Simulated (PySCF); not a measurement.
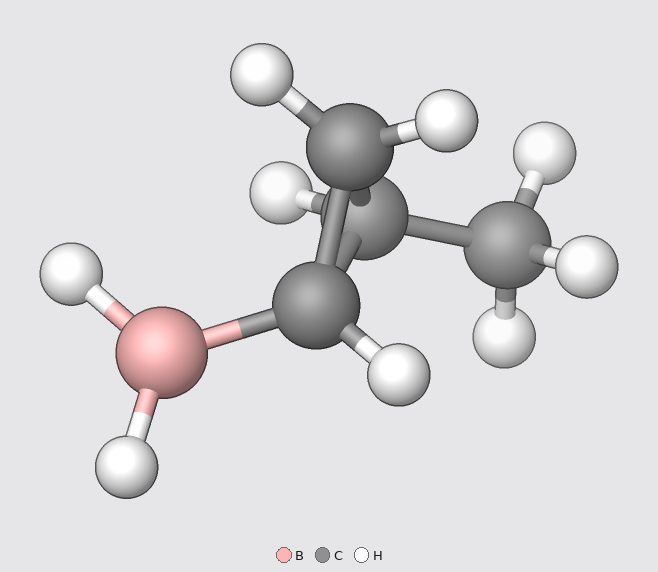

Rendered structure (ball-and-stick style). Every bond is drawn as one stick, whatever its order.

Computed geometry: PBE0-D3(BJ)/def2-SVP optimisation. No frequency run is at hand to confirm it as a minimum.

Question: Give the formula.

Answer: C4H9B, 14 atoms: 4 carbon, 9 hydrogen and 1 boron.

Question: Describe its rings.

Answer: Independent rings (smallest set): 1 of 3 members.

Question: Count the bonded pairs by element.

Answer: 7 C–H, 4 C–C, 2 B–H, 1 C–B.

Cost: the PBE0-D3(BJ)/def2-SVP geometry optimisation behind this (14 atoms in its input) needed 16 s of wall time on one thread (processor not recorded).
